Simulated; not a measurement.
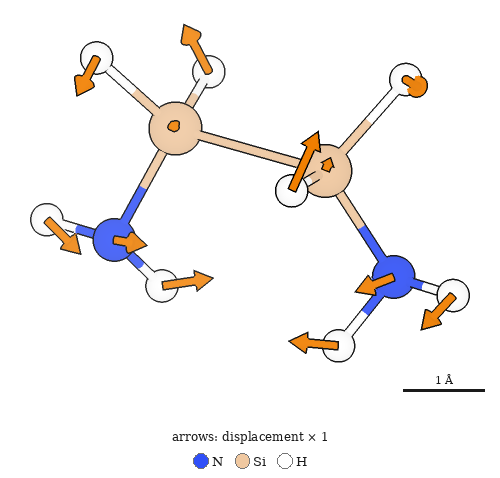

This is a relaxation of Si$_{2}$N$_{2}$H$_{8}$ (coarse preliminary run). The starting structure is drawn; orange arrows show the displacements, at their true length. The two geometries are superimposed by the best rigid fit.

The picture is a ball-and-stick view, seen at a tilt.

The start comes from a force field.

Level of theory: RKS PBE-D4/def2-SVP.

Input
```yaml
crystal:
  periodic: [false, false, false]
  atoms:
    - {symbol: N, position_ang: [-1.338900, 1.473300, -0.165300]}
    - {symbol: Si, position_ang: [0.209000, 1.267700, 0.374000]}
    - {symbol: Si, position_ang: [0.747400, -1.011400, 0.415900]}
    - {symbol: N, position_ang: [0.154000, -1.866100, -0.873700]}
    - {symbol: H, position_ang: [-1.453600, 1.179800, -1.155700]}
    - {symbol: H, position_ang: [-1.568000, 2.534500, -0.219100]}
    - {symbol: H, position_ang: [1.083000, 2.007400, -0.591700]}
    - {symbol: H, position_ang: [0.357600, 1.926900, 1.699800]}
    - {symbol: H, position_ang: [0.242000, -1.649800, 1.684900]}
    - {symbol: H, position_ang: [2.245500, -1.230400, 0.385000]}
    - {symbol: H, position_ang: [-0.944100, -1.835100, -0.759000]}
    - {symbol: H, position_ang: [0.343300, -2.852200, -0.761100]}
basis:
  gaussian: {orbitals: def2-SVP}
hamiltonian: {xc: pbe, dispersion: d4}
relax: {f_tol: 0.03, max_steps: 200}
```

Q: Describe the change and its energy.

A: The energy falls by 88.9 kJ/mol in 13 geometry steps. Largest force component: 4.3 eV/Å at the start, 0.019 eV/Å at the end. The largest move after the best rigid fit is that of H9, 0.83 Å. Largest moves by element: H 0.83 Å, N 0.54 Å, Si 0.19 Å. Among the contacts that change: N1–Si2 1.652 → 1.761 Å, Si3–N4 1.657 → 1.761 Å, N4–H11 1.105 → 1.026 Å, N1–H6 1.087 → 1.025 Å. Bond angles that change, for instance: Si2–Si3–N4 113.9° → 101.3°, N1–Si2–H7 105.9° → 117.0°, Si2–N1–H6 109.6° → 119.3°. Among other motions, groups turn about Si2–Si3 by about 45°. The run took about 60 core-seconds on a shared host.
